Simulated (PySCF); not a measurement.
**Run report: C5H4BrN, NMR shielding calculation**

System: C5H4BrN, SMILES Brc1ccncc1.
Method: GIAO PBE/pcSseg-1 NMR shielding, non-relativistic, gas phase (PySCF 2.14.0).

The geometry comes from this level: GFN2-xTB, MD frame at 11934 fs, 200 K. Figures and captions count atoms from 1; the log counts them from 0 in places.

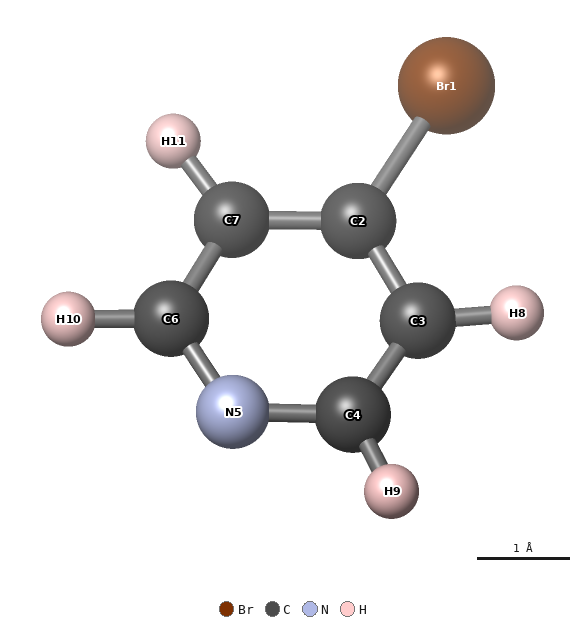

**Figure 1.** The input geometry (ball-and-stick view, seen at a tilt; atoms are numbered from 1 in the order of the input). Bond lengths as drawn: Br–C 1.93 Å, C–C 1.36 to 1.43 Å, C–H 1.06 to 1.12 Å and C–N 1.29 to 1.31 Å.

### The input
```
{"job": {"kind": "nmr", "xc": "PBE", "basis": "pcSseg-1", "pop": false}, "charge": 0, "multiplicity": 1}
Br    -0.399878     2.449029    -1.650314
C      0.371148     1.112034    -0.498932
C      0.019859    -0.196683    -0.610415
C      0.586865    -1.117730     0.216764
N      1.457363    -0.768586     1.133303
C      1.849555     0.455633     1.270796
C      1.247730     1.488912     0.495120
H     -0.695445    -0.374103    -1.404868
H      0.457542    -2.170953     0.134502
H      2.605254     0.714012     2.058947
H      1.689727     2.493226     0.623875
```

The first line tells a small driver script what to run in PySCF; the rest is the geometry in Å.

Launch command:
```bash
OMP_NUM_THREADS=1 python <driver script> task.json out
```

### Log
```
coarse grid: 48240 points
cycle   1  E = -2820.7746367534  dE = -1.030e-01  |g| = 9.394e-01  |ddm| = 3.586e+00
cycle   2  E = -2820.6674680828  dE =  1.072e-01  |g| = 9.495e-01  |ddm| = 1.477e+00
cycle   3  E = -2820.7899586128  dE = -1.225e-01  |g| = 4.414e-01  |ddm| = 1.417e+00
cycle   4  E = -2820.8340097243  dE = -4.405e-02  |g| = 1.550e-01  |ddm| = 5.440e-01
cycle   5  E = -2820.8388470212  dE = -4.837e-03  |g| = 5.892e-02  |ddm| = 2.098e-01
cycle   6  E = -2820.8397717028  dE = -9.247e-04  |g| = 1.699e-02  |ddm| = 7.398e-02
cycle   7  E = -2820.8398358418  dE = -6.414e-05  |g| = 4.665e-03  |ddm| = 1.802e-02
cycle   8  E = -2820.8398412750  dE = -5.433e-06  |g| = 1.684e-03  |ddm| = 6.559e-03
final grid: 101600 points
cycle   9  E = -2820.8398258334  dE =  3.593e-06  |g| = 3.927e-03  |ddm| = 5.580e-03
cycle  10  E = -2820.8398009178  dE =  2.492e-05  |g| = 1.008e-02  |ddm| = 1.382e-02
cycle  11  E = -2820.8398301724  dE = -2.925e-05  |g| = 5.306e-04  |ddm| = 1.013e-02
cycle  12  E = -2820.8398302401  dE = -6.769e-08  |g| = 1.436e-04  |ddm| = 5.880e-04
cycle  13  E = -2820.8398302457  dE = -5.513e-09  |g| = 2.765e-05  |ddm| = 1.563e-04
cycle  14  E = -2820.8398302458  dE = -1.928e-10  |g| = 5.351e-06  |ddm| = 3.093e-05
```

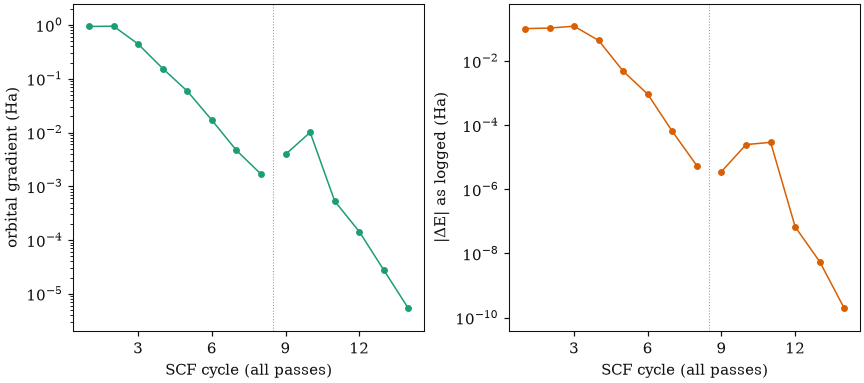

**Figure 2.** Convergence of the self-consistent field: orbital gradient and size of the energy change against the SCF cycle. The dotted line marks the change from a coarse to the final integration grid. The first 8 cycles use a coarse grid, the final grid takes over at cycle 9, and the field converges after 14 cycles in all.

```
converged SCF energy = -2820.8398302458

GIAO shielding tensors (ppm)
atom      isotropic    diamagn.    paramagn.     s11        s22        s33       span
  0 Br    1792.300    3122.073   -1329.773   1155.583   1370.592   2850.725   1695.142
  1 C       25.984     255.613    -229.630    -61.484     30.358    109.077    170.560
  2 C       56.461     252.486    -196.025    -39.397     57.794    150.986    190.382
  3 C       38.022     249.061    -211.039    -53.100     30.761    136.407    189.507
  4 N      -85.190     330.875    -416.065   -416.624   -149.724    310.778    727.403
  5 C       24.933     253.458    -228.524    -79.519     31.110    123.209    202.728
  6 C       45.251     251.993    -206.742    -56.713     48.388    144.080    200.794
  7 H       24.211      31.187      -6.976     19.485     21.903     31.246     11.762
  8 H       23.085      30.143      -7.058     18.674     23.438     27.142      8.468
  9 H       22.154      27.198      -5.044     18.320     21.625     26.517      8.197
 10 H       23.986      29.606      -5.621     20.404     21.944     29.610      9.206
```

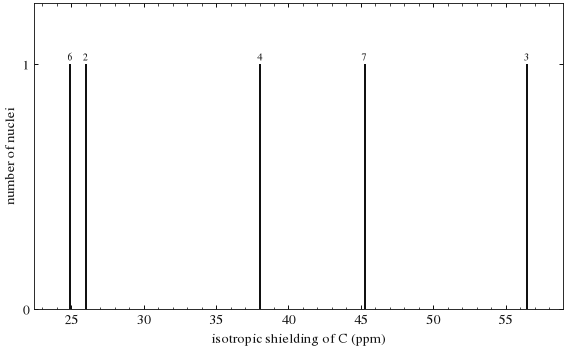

**Figure 3.** Isotropic shieldings of the carbon nuclei in this fixed geometry, labelled by atom number; shielding grows to the right, so chemical shift grows to the left. The least shielded is C6 (24.9 ppm), the most shielded C3 (56.5 ppm).

### Key numbers

```json
{"quantity": "outcome", "value": "converged"}
{"quantity": "total energy", "value": "−2820.839830 hartree"}
{"quantity": "HOMO", "value": "−5.87 eV"}
{"quantity": "LUMO", "value": "−1.97 eV"}
{"quantity": "dipole moment", "value": "0.57 D"}
{"quantity": "isotropic shielding, Br", "value": "1792.3 ppm"}
{"quantity": "isotropic shielding, C", "value": "24.9 to 56.5 ppm"}
{"quantity": "isotropic shielding, N", "value": "−85.2 ppm"}
{"quantity": "isotropic shielding, H", "value": "22.2 to 24.2 ppm"}
{"quantity": "hardware", "value": "1 CPU thread, shared host"}
{"quantity": "wall time", "value": "24 s"}
{"quantity": "peak memory", "value": "0.72 GiB"}
```

Spin–orbit coupling is left out, which matters for the heavy atoms.

Hardware: one thread of AMD EPYC 7B13. The machine was shared with other jobs.
